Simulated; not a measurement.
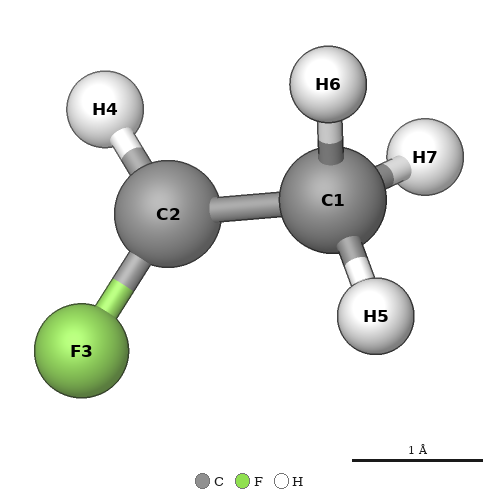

The view is orthographic, and the bar gives the scale. The species has charge +1 and is a spin singlet. The geometry was computed by an optimisation with PBE0-D4/def2-TZVP. No frequency run is at hand to confirm it as a minimum.

Write Cartesian coordinates in Å in the frame of the picture: x to the right, y up, z towards the viewer, origin at the mean of the atomic positions.

```xyz
7
C2H4F
C    0.57   0.04   0.28
C   -0.71  -0.07  -0.34
F   -1.37  -1.13  -0.29
H   -1.19   0.73  -0.90
H    0.90  -0.86   0.80
H    0.53   0.93   0.94
H    1.28   0.37  -0.50
```

Time and hardware: the PBE0-D4/def2-TZVP run behind this (7 atoms in its input) took 9 s of wall time on 2 threads of Arm Neoverse V1. The host was shared, so the time is rough. The program was a development build.
